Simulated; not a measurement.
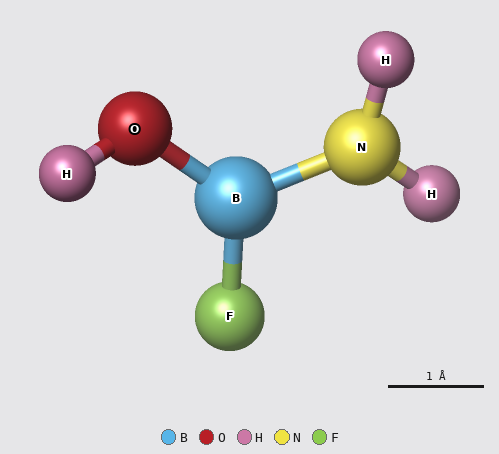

Figure 1. The input geometry (ball-and-stick view, seen at a tilt). Bond lengths as drawn: B–F 1.39 Å, B–N 1.43 Å, B–O 1.38 Å, H–N 1.02 to 1.03 Å and H–O 0.97 Å.

# Run report: BNH₃OF, molecular dynamics (part 1 of 2)

- system: BNH₃OF
- method: RKS revPBE-D4/def2-SVP

It belongs to a series of runs on one base structure; here: dynamics from the last frame of an earlier run.

## Input file
```yaml
crystal:
  periodic: [false, false, false]
  atoms:
    - { symbol: B, position_ang: [0.079937, 0.023666, 0.076748] }
    - { symbol: O, position_ang: [0.0474, -0.475753, 1.362822] }
    - { symbol: H, position_ang: [-0.800326, -0.790631, 1.714716] }
    - { symbol: "N", position_ang: [1.206838, -0.241143, -0.766072] }
    - { symbol: H, position_ang: [2.038325, -0.781854, -0.491311] }
    - { symbol: H, position_ang: [1.271705, 0.281706, -1.644022] }
    - { symbol: F, position_ang: [-0.884397, 0.830223, -0.523301] }
basis:
  gaussian: { orbitals: def2-SVP }
hamiltonian:
  xc: revpbe
  dispersion: d4
md:
  timestep: 0.5
  n_steps: 100
  ensemble: nve
  temperature: 1000.0
  initial_velocities: maxwell_boltzmann
  seed: 361942
```

Hardware: 1 thread of Arm Neoverse V1, 24 GiB of memory available, shared host.

Command:
```bash
dft run input.yaml --threads 1 --pin off --max-ram 2048MiB --backend cpu --events-out ev --progress --plain --runs-dir out
```

## Output
```
Engine: dft, aarch64-unknown-linux-gnu
Functional definition: revPBE
  parameter kappa = 1.245
  parameter beta = 0.06672455060314922
  exchange = pbe_x(kappa = kappa, mu = beta*pi^2/3)
  correlation = pbe_c(beta = beta)
791 factors; their error is unknown
mean field evaluation 1: about -6965.7684 eV, gradient 7.3e1 eV
mean field evaluation 2: about -6944.5446 eV, gradient 1.2e2 eV
mean field evaluation 4: about -6975.5194 eV, gradient 8.0e0 eV
mean field evaluation 8: about -6975.6135 eV, gradient 1.7e-1 eV
mean field evaluation 16: about -6975.5803 eV, gradient 1.8e-5 eV
mean field -6975.58029366 eV, -256.3478475738 hartree, gradient 1.8e-5 eV, S^2 0.000000; 0 other end points of the search recorded, 0 dependent functions left out
the calculation of the forces begins
reference -6975.58032931 eV, -256.3478488840 hartree; 16, 16 occupied and 55, 55 virtual orbitals, 791 factors
md step     0: t =     0.00 fs  T =  1000.0 K  F+E_penalty+E_count = -6975.89124716 eV  E_kin = 0.646300 eV  conserved = -6975.24494716 eV  (25 SCF iters)
these checks for a lower state are left out or cut short: starts, cluster_reference, orbital_swaps, neighbouring_geometries, increment
791 factors; their error is unknown
mean field -6975.56176142 eV, -256.3471665265 hartree, gradient 1.7e-5 eV, S^2 0.000000; 0 other end points of the search recorded, 0 dependent functions left out
the calculation of the forces begins
reference -6975.56179699 eV, -256.3471678339 hartree; 16, 16 occupied and 55, 55 virtual orbitals, 791 factors
md step     1: t =     0.50 fs  T =   971.4 K  F+E_penalty+E_count = -6975.87256342 eV  E_kin = 0.627798 eV  conserved = -6975.24476505 eV  (28 SCF iters, 3 dispersion substeps)
[... from here on the SCF iterations and repeated set-up lines of each step are left out, up to the last step ...]
md step     2: t =     1.00 fs  T =   898.5 K  F+E_penalty+E_count = -6975.82464129 eV  E_kin = 0.580732 eV  conserved = -6975.24390953 eV  (28 SCF iters, 3 dispersion substeps)
md step     3: t =     1.50 fs  T =   802.0 K  F+E_penalty+E_count = -6975.76103695 eV  E_kin = 0.518338 eV  conserved = -6975.24269886 eV  (28 SCF iters, 3 dispersion substeps)
md step     4: t =     2.00 fs  T =   709.4 K  F+E_penalty+E_count = -6975.70028808 eV  E_kin = 0.458463 eV  conserved = -6975.24182463 eV  (28 SCF iters, 3 dispersion substeps)
md step     5: t =     2.50 fs  T =   640.2 K  F+E_penalty+E_count = -6975.65557869 eV  E_kin = 0.413742 eV  conserved = -6975.24183704 eV  (28 SCF iters, 3 dispersion substeps)
md step     6: t =     3.00 fs  T =   594.4 K  F+E_penalty+E_count = -6975.62676376 eV  E_kin = 0.384156 eV  conserved = -6975.24260776 eV  (28 SCF iters, 3 dispersion substeps)
md step     7: t =     3.50 fs  T =   555.0 K  F+E_penalty+E_count = -6975.60216713 eV  E_kin = 0.358702 eV  conserved = -6975.24346552 eV  (28 SCF iters, 3 dispersion substeps)
md step     8: t =     4.00 fs  T =   502.1 K  F+E_penalty+E_count = -6975.56833809 eV  E_kin = 0.324518 eV  conserved = -6975.24382023 eV  (28 SCF iters, 3 dispersion substeps)
md step     9: t =     4.50 fs  T =   426.3 K  F+E_penalty+E_count = -6975.51903441 eV  E_kin = 0.275499 eV  conserved = -6975.24353521 eV  (28 SCF iters, 3 dispersion substeps)
md step    10: t =     5.00 fs  T =   332.5 K  F+E_penalty+E_count = -6975.45775670 eV  E_kin = 0.214923 eV  conserved = -6975.24283340 eV  (27 SCF iters, 3 dispersion substeps)
md step    11: t =     5.50 fs  T =   236.2 K  F+E_penalty+E_count = -6975.39472819 eV  E_kin = 0.152684 eV  conserved = -6975.24204377 eV  (28 SCF iters, 3 dispersion substeps)
md step    12: t =     6.00 fs  T =   155.5 K  F+E_penalty+E_count = -6975.34192664 eV  E_kin = 0.100496 eV  conserved = -6975.24143086 eV  (28 SCF iters, 3 dispersion substeps)
md step    13: t =     6.50 fs  T =   104.8 K  F+E_penalty+E_count = -6975.30887723 eV  E_kin = 0.067745 eV  conserved = -6975.24113242 eV  (28 SCF iters, 3 dispersion substeps)
md step    14: t =     7.00 fs  T =    91.5 K  F+E_penalty+E_count = -6975.30032444 eV  E_kin = 0.059158 eV  conserved = -6975.24116677 eV  (29 SCF iters, 3 dispersion substeps)
md step    15: t =     7.50 fs  T =   115.0 K  F+E_penalty+E_count = -6975.31579005 eV  E_kin = 0.074315 eV  conserved = -6975.24147531 eV  (28 SCF iters, 3 dispersion substeps)
md step    16: t =     8.00 fs  T =   167.8 K  F+E_penalty+E_count = -6975.35041686 eV  E_kin = 0.108446 eV  conserved = -6975.24197086 eV  (28 SCF iters, 3 dispersion substeps)
md step    17: t =     8.50 fs  T =   238.0 K  F+E_penalty+E_count = -6975.39637994 eV  E_kin = 0.153821 eV  conserved = -6975.24255848 eV  (27 SCF iters, 3 dispersion substeps)
md step    18: t =     9.00 fs  T =   311.6 K  F+E_penalty+E_count = -6975.44453040 eV  E_kin = 0.201414 eV  conserved = -6975.24311655 eV  (28 SCF iters, 3 dispersion substeps)
md step    19: t =     9.50 fs  T =   376.0 K  F+E_penalty+E_count = -6975.48647945 eV  E_kin = 0.243011 eV  conserved = -6975.24346863 eV  (28 SCF iters, 3 dispersion substeps)
md step    20: t =    10.00 fs  T =   423.9 K  F+E_penalty+E_count = -6975.51739984 eV  E_kin = 0.273983 eV  conserved = -6975.24341650 eV  (28 SCF iters, 3 dispersion substeps)
md step    21: t =    10.50 fs  T =   458.0 K  F+E_penalty+E_count = -6975.53888174 eV  E_kin = 0.295989 eV  conserved = -6975.24289289 eV  (29 SCF iters, 3 dispersion substeps)
md step    22: t =    11.00 fs  T =   491.1 K  F+E_penalty+E_count = -6975.55952902 eV  E_kin = 0.317369 eV  conserved = -6975.24215976 eV  (28 SCF iters, 3 dispersion substeps)
md step    23: t =    11.50 fs  T =   539.8 K  F+E_penalty+E_count = -6975.59065200 eV  E_kin = 0.348877 eV  conserved = -6975.24177485 eV  (28 SCF iters, 3 dispersion substeps)
md step    24: t =    12.00 fs  T =   612.4 K  F+E_penalty+E_count = -6975.63795423 eV  E_kin = 0.395796 eV  conserved = -6975.24215800 eV  (27 SCF iters, 3 dispersion substeps)
md step    25: t =    12.50 fs  T =   700.0 K  F+E_penalty+E_count = -6975.69552989 eV  E_kin = 0.452381 eV  conserved = -6975.24314865 eV  (28 SCF iters, 3 dispersion substeps)
md step    26: t =    13.00 fs  T =   780.0 K  F+E_penalty+E_count = -6975.74825751 eV  E_kin = 0.504125 eV  conserved = -6975.24413251 eV  (27 SCF iters, 3 dispersion substeps)
md step    27: t =    13.50 fs  T =   829.7 K  F+E_penalty+E_count = -6975.78081570 eV  E_kin = 0.536229 eV  conserved = -6975.24458681 eV  (27 SCF iters, 3 dispersion substeps)
md step    28: t =    14.00 fs  T =   837.4 K  F+E_penalty+E_count = -6975.78563245 eV  E_kin = 0.541218 eV  conserved = -6975.24441400 eV  (27 SCF iters, 3 dispersion substeps)
md step    29: t =    14.50 fs  T =   806.0 K  F+E_penalty+E_count = -6975.76474115 eV  E_kin = 0.520892 eV  conserved = -6975.24384945 eV  (27 SCF iters, 3 dispersion substeps)
md step    30: t =    15.00 fs  T =   747.8 K  F+E_penalty+E_count = -6975.72651697 eV  E_kin = 0.483311 eV  conserved = -6975.24320625 eV  (27 SCF iters, 3 dispersion substeps)
md step    31: t =    15.50 fs  T =   678.1 K  F+E_penalty+E_count = -6975.68094630 eV  E_kin = 0.438245 eV  conserved = -6975.24270123 eV  (27 SCF iters, 3 dispersion substeps)
md step    32: t =    16.00 fs  T =   609.2 K  F+E_penalty+E_count = -6975.63615625 eV  E_kin = 0.393745 eV  conserved = -6975.24241117 eV  (27 SCF iters, 3 dispersion substeps)
md step    33: t =    16.50 fs  T =   548.8 K  F+E_penalty+E_count = -6975.59700138 eV  E_kin = 0.354680 eV  conserved = -6975.24232164 eV  (26 SCF iters, 3 dispersion substeps)
md step    34: t =    17.00 fs  T =   499.4 K  F+E_penalty+E_count = -6975.56513392 eV  E_kin = 0.322745 eV  conserved = -6975.24238862 eV  (27 SCF iters, 3 dispersion substeps)
md step    35: t =    17.50 fs  T =   459.7 K  F+E_penalty+E_count = -6975.53965408 eV  E_kin = 0.297083 eV  conserved = -6975.24257077 eV  (28 SCF iters, 3 dispersion substeps)
md step    36: t =    18.00 fs  T =   425.6 K  F+E_penalty+E_count = -6975.51785620 eV  E_kin = 0.275043 eV  conserved = -6975.24281282 eV  (27 SCF iters, 3 dispersion substeps)
md step    37: t =    18.50 fs  T =   391.9 K  F+E_penalty+E_count = -6975.49628028 eV  E_kin = 0.253279 eV  conserved = -6975.24300108 eV  (27 SCF iters, 3 dispersion substeps)
md step    38: t =    19.00 fs  T =   355.4 K  F+E_penalty+E_count = -6975.47263177 eV  E_kin = 0.229681 eV  conserved = -6975.24295033 eV  (28 SCF iters, 3 dispersion substeps)
md step    39: t =    19.50 fs  T =   318.9 K  F+E_penalty+E_count = -6975.44859936 eV  E_kin = 0.206101 eV  conserved = -6975.24249837 eV  (27 SCF iters, 3 dispersion substeps)
md step    40: t =    20.00 fs  T =   294.4 K  F+E_penalty+E_count = -6975.43200607 eV  E_kin = 0.190286 eV  conserved = -6975.24172012 eV  (28 SCF iters, 3 dispersion substeps)
md step    41: t =    20.50 fs  T =   300.4 K  F+E_penalty+E_count = -6975.43521168 eV  E_kin = 0.194145 eV  conserved = -6975.24106683 eV  (28 SCF iters, 3 dispersion substeps)
md step    42: t =    21.00 fs  T =   351.3 K  F+E_penalty+E_count = -6975.46814482 eV  E_kin = 0.227032 eV  conserved = -6975.24111299 eV  (28 SCF iters, 3 dispersion substeps)
md step    43: t =    21.50 fs  T =   445.5 K  F+E_penalty+E_count = -6975.52994875 eV  E_kin = 0.287952 eV  conserved = -6975.24199657 eV  (27 SCF iters, 3 dispersion substeps)
md step    44: t =    22.00 fs  T =   563.1 K  F+E_penalty+E_count = -6975.60712359 eV  E_kin = 0.363915 eV  conserved = -6975.24320829 eV  (28 SCF iters, 3 dispersion substeps)
md step    45: t =    22.50 fs  T =   676.1 K  F+E_penalty+E_count = -6975.68098952 eV  E_kin = 0.436942 eV  conserved = -6975.24404747 eV  (28 SCF iters, 3 dispersion substeps)
md step    46: t =    23.00 fs  T =   764.2 K  F+E_penalty+E_count = -6975.73809399 eV  E_kin = 0.493908 eV  conserved = -6975.24418620 eV  (28 SCF iters, 3 dispersion substeps)
md step    47: t =    23.50 fs  T =   822.6 K  F+E_penalty+E_count = -6975.77541353 eV  E_kin = 0.531628 eV  conserved = -6975.24378584 eV  (28 SCF iters, 3 dispersion substeps)
md step    48: t =    24.00 fs  T =   858.8 K  F+E_penalty+E_count = -6975.79831030 eV  E_kin = 0.555075 eV  conserved = -6975.24323557 eV  (28 SCF iters, 3 dispersion substeps)
md step    49: t =    24.50 fs  T =   885.0 K  F+E_penalty+E_count = -6975.81480427 eV  E_kin = 0.571948 eV  conserved = -6975.24285602 eV  (28 SCF iters, 3 dispersion substeps)
md step    50: t =    25.00 fs  T =   909.6 K  F+E_penalty+E_count = -6975.83061014 eV  E_kin = 0.587850 eV  conserved = -6975.24276011 eV  (28 SCF iters, 3 dispersion substeps)
md step    51: t =    25.50 fs  T =   935.0 K  F+E_penalty+E_count = -6975.84719626 eV  E_kin = 0.604308 eV  conserved = -6975.24288830 eV  (28 SCF iters, 3 dispersion substeps)
md step    52: t =    26.00 fs  T =   958.3 K  F+E_penalty+E_count = -6975.86249663 eV  E_kin = 0.619369 eV  conserved = -6975.24312752 eV  (28 SCF iters, 3 dispersion substeps)
md step    53: t =    26.50 fs  T =   973.5 K  F+E_penalty+E_count = -6975.87258811 eV  E_kin = 0.629189 eV  conserved = -6975.24339867 eV  (28 SCF iters, 3 dispersion substeps)
md step    54: t =    27.00 fs  T =   973.8 K  F+E_penalty+E_count = -6975.87303091 eV  E_kin = 0.629375 eV  conserved = -6975.24365552 eV  (28 SCF iters, 3 dispersion substeps)
md step    55: t =    27.50 fs  T =   953.1 K  F+E_penalty+E_count = -6975.85979603 eV  E_kin = 0.615967 eV  conserved = -6975.24382902 eV  (28 SCF iters, 3 dispersion substeps)
md step    56: t =    28.00 fs  T =   907.8 K  F+E_penalty+E_count = -6975.83052031 eV  E_kin = 0.586735 eV  conserved = -6975.24378576 eV  (28 SCF iters, 3 dispersion substeps)
md step    57: t =    28.50 fs  T =   840.5 K  F+E_penalty+E_count = -6975.78657220 eV  E_kin = 0.543192 eV  conserved = -6975.24338008 eV  (27 SCF iters, 3 dispersion substeps)
md step    58: t =    29.00 fs  T =   761.9 K  F+E_penalty+E_count = -6975.73502202 eV  E_kin = 0.492397 eV  conserved = -6975.24262538 eV  (29 SCF iters, 3 dispersion substeps)
md step    59: t =    29.50 fs  T =   690.4 K  F+E_penalty+E_count = -6975.68803153 eV  E_kin = 0.446186 eV  conserved = -6975.24184574 eV  (28 SCF iters, 3 dispersion substeps)
md step    60: t =    30.00 fs  T =   643.9 K  F+E_penalty+E_count = -6975.65772744 eV  E_kin = 0.416184 eV  conserved = -6975.24154386 eV  (28 SCF iters, 3 dispersion substeps)
md step    61: t =    30.50 fs  T =   629.5 K  F+E_penalty+E_count = -6975.64880581 eV  E_kin = 0.406855 eV  conserved = -6975.24195072 eV  (27 SCF iters, 3 dispersion substeps)
md step    62: t =    31.00 fs  T =   638.3 K  F+E_penalty+E_count = -6975.65529701 eV  E_kin = 0.412560 eV  conserved = -6975.24273706 eV  (27 SCF iters, 3 dispersion substeps)
md step    63: t =    31.50 fs  T =   653.1 K  F+E_penalty+E_count = -6975.66540763 eV  E_kin = 0.422113 eV  conserved = -6975.24329438 eV  (29 SCF iters, 3 dispersion substeps)
md step    64: t =    32.00 fs  T =   661.0 K  F+E_penalty+E_count = -6975.67046590 eV  E_kin = 0.427199 eV  conserved = -6975.24326669 eV  (29 SCF iters, 3 dispersion substeps)
md step    65: t =    32.50 fs  T =   661.6 K  F+E_penalty+E_count = -6975.67036801 eV  E_kin = 0.427597 eV  conserved = -6975.24277083 eV  (28 SCF iters, 3 dispersion substeps)
md step    66: t =    33.00 fs  T =   665.2 K  F+E_penalty+E_count = -6975.67211316 eV  E_kin = 0.429910 eV  conserved = -6975.24220346 eV  (30 SCF iters, 3 dispersion substeps)
md step    67: t =    33.50 fs  T =   684.1 K  F+E_penalty+E_count = -6975.68402380 eV  E_kin = 0.442116 eV  conserved = -6975.24190805 eV  (28 SCF iters, 3 dispersion substeps)
md step    68: t =    34.00 fs  T =   725.0 K  F+E_penalty+E_count = -6975.71052768 eV  E_kin = 0.468548 eV  conserved = -6975.24197959 eV  (29 SCF iters, 3 dispersion substeps)
md step    69: t =    34.50 fs  T =   786.3 K  F+E_penalty+E_count = -6975.75051436 eV  E_kin = 0.508214 eV  conserved = -6975.24230014 eV  (28 SCF iters, 3 dispersion substeps)
md step    70: t =    35.00 fs  T =   860.6 K  F+E_penalty+E_count = -6975.79889633 eV  E_kin = 0.556189 eV  conserved = -6975.24270685 eV  (28 SCF iters, 3 dispersion substeps)
md step    71: t =    35.50 fs  T =   937.5 K  F+E_penalty+E_count = -6975.84903378 eV  E_kin = 0.605923 eV  conserved = -6975.24311102 eV  (28 SCF iters, 3 dispersion substeps)
md step    72: t =    36.00 fs  T =  1006.8 K  F+E_penalty+E_count = -6975.89422282 eV  E_kin = 0.650723 eV  conserved = -6975.24349958 eV  (28 SCF iters, 3 dispersion substeps)
md step    73: t =    36.50 fs  T =  1058.7 K  F+E_penalty+E_count = -6975.92812230 eV  E_kin = 0.684260 eV  conserved = -6975.24386196 eV  (28 SCF iters, 3 dispersion substeps)
md step    74: t =    37.00 fs  T =  1084.6 K  F+E_penalty+E_count = -6975.94512189 eV  E_kin = 0.701001 eV  conserved = -6975.24412101 eV  (28 SCF iters, 3 dispersion substeps)
md step    75: t =    37.50 fs  T =  1079.2 K  F+E_penalty+E_count = -6975.94161504 eV  E_kin = 0.697483 eV  conserved = -6975.24413195 eV  (28 SCF iters, 3 dispersion substeps)
md step    76: t =    38.00 fs  T =  1043.3 K  F+E_penalty+E_count = -6975.91810443 eV  E_kin = 0.674317 eV  conserved = -6975.24378778 eV  (28 SCF iters, 3 dispersion substeps)
md step    77: t =    38.50 fs  T =   986.1 K  F+E_penalty+E_count = -6975.88051748 eV  E_kin = 0.637325 eV  conserved = -6975.24319200 eV  (28 SCF iters, 3 dispersion substeps)
md step    78: t =    39.00 fs  T =   921.6 K  F+E_penalty+E_count = -6975.83832556 eV  E_kin = 0.595616 eV  conserved = -6975.24270914 eV  (28 SCF iters, 3 dispersion substeps)
md step    79: t =    39.50 fs  T =   860.8 K  F+E_penalty+E_count = -6975.79901855 eV  E_kin = 0.556310 eV  conserved = -6975.24270897 eV  (28 SCF iters, 3 dispersion substeps)
md step    80: t =    40.00 fs  T =   804.0 K  F+E_penalty+E_count = -6975.76279717 eV  E_kin = 0.519625 eV  conserved = -6975.24317250 eV  (28 SCF iters, 3 dispersion substeps)
md step    81: t =    40.50 fs  T =   741.7 K  F+E_penalty+E_count = -6975.72297226 eV  E_kin = 0.479329 eV  conserved = -6975.24364360 eV  (28 SCF iters, 3 dispersion substeps)
md step    82: t =    41.00 fs  T =   663.8 K  F+E_penalty+E_count = -6975.67262985 eV  E_kin = 0.428988 eV  conserved = -6975.24364219 eV  (28 SCF iters, 3 dispersion substeps)
md step    83: t =    41.50 fs  T =   570.4 K  F+E_penalty+E_count = -6975.61170550 eV  E_kin = 0.368627 eV  conserved = -6975.24307820 eV  (28 SCF iters, 3 dispersion substeps)
md step    84: t =    42.00 fs  T =   473.7 K  F+E_penalty+E_count = -6975.54845021 eV  E_kin = 0.306173 eV  conserved = -6975.24227746 eV  (28 SCF iters, 3 dispersion substeps)
md step    85: t =    42.50 fs  T =   391.6 K  F+E_penalty+E_count = -6975.49476878 eV  E_kin = 0.253095 eV  conserved = -6975.24167344 eV  (29 SCF iters, 3 dispersion substeps)
```

The revPBE-D4/def2-SVP dynamics run behind this (7 atoms in its input) took 2.5 min of wall time on one thread of Arm Neoverse V1. The machine was shared with other jobs. The program was a development build.
